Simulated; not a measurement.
Single-point calculation of C2H7AlFN

The run: single-point calculation of C2H7AlFN, multiplicity 3, SMILES [CH3][Al]([F])[CH2]N. Method and program: UKS r2SCANh/pcseg-2.

The geometry was changed on purpose from one at this level: PBE0-D4/def2-TZVP.

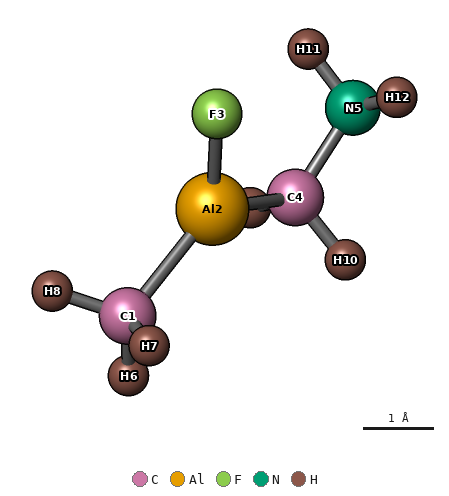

*The input geometry (ball-and-stick view, seen at a tilt; atoms are numbered from 1 in the order of the input). Sticks mark near contacts.*

Bond lengths as drawn: Al–C 2.04 to 2.07 Å, Al–F 1.74 Å, C–H 1.15 Å, C–N 1.55 Å and H–N 1.06 Å.

### The input
```yaml
crystal:
  periodic: [false, false, false]
  atoms:
    - {symbol: C, position_ang: [-2.239868, 0.785396, 0.487208]}
    - {symbol: Al, position_ang: [-0.216361, 0.580139, 0.308051]}
    - {symbol: F, position_ang: [0.767234, 1.883120, 0.922258]}
    - {symbol: C, position_ang: [0.846409, -0.994027, -0.517524]}
    - {symbol: N, position_ang: [2.390484, -0.898628, -0.543557]}
    - {symbol: H, position_ang: [-2.815064, -0.110815, 0.059995]}
    - {symbol: H, position_ang: [-2.542055, 0.905804, 1.589609]}
    - {symbol: H, position_ang: [-2.603835, 1.730249, -0.056771]}
    - {symbol: H, position_ang: [0.480024, -1.177119, -1.595167]}
    - {symbol: H, position_ang: [0.556281, -1.971775, 0.020310]}
    - {symbol: H, position_ang: [2.693236, -0.032261, -1.080910]}
    - {symbol: H, position_ang: [2.764363, -0.758045, 0.442092]}
basis:
  gaussian: {orbitals: pcseg-2}
magnetization: {spin_polarized: true, initial_magnetization: 2}
hamiltonian: {xc: {name: r2SCANh}}
outputs: {forces: true}
output: {forces: true}
```

Hardware: 4 threads of Arm Neoverse V1, 23 GiB of memory available, shared host.

Run as:
```bash
dft run in.yaml --threads 4 --pin off --events-out ev --progress --plain --max-ram 10444MiB
```

### The program's output
```
Error: YAML parse error: error: line 20 column 1: unknown field `outputs`, expected one of crystal, accuracy, basis, kpoints, hamiltonian, magnetization, projection, total_charge, correlation, batch, efield, external_charges, scf, relax, neb, saddle, md, ramp, phonons, dielectric, real_time, elastic, magnetic_configurations, gw, evaluate, workflow, output, checkpoint, execution
  --> <input>:20:1
   |
18 | magnetization: {spin_polarized: true, initial_magnetization: 2}
19 | hamiltonian: {xc: {name: r2SCANh}}
20 | outputs: {forces: true}
   | ^ unknown field `outputs`, expected one of crystal, accuracy, basis, kpoints, hamiltonian, magnetization, projection, total_charge, correlation, batch, efield, external_charges, scf, relax, neb, saddle, md, ramp, phonons, dielectric, real_time, elastic, magnetic_configurations, gw, evaluate, workflow, output, checkpoint, execution
21 | output: {forces: true}
   |
```

### What the run reported

| quantity | value |
| --- | --- |
| outcome | refused by the program |

A setting was made wrong on purpose: key. The program refused the input: “YAML parse error: error: line 20 column 1: unknown field `outputs`, expected one of crystal, accuracy, basis, kpoints, hamiltonian, magnetization, projection, total_charge, correlation, batch, efield, external_charges, scf, relax, neb, saddle, md, ramp, phonons, dielectric, real_time, elastic, magnetic_configurations, …”

Time and hardware: the run behind this (12 atoms in its input) lasted 0.05 s of wall time on 4 threads of Arm Neoverse V1. The machine was shared, so the time is rough. The program was a development build.
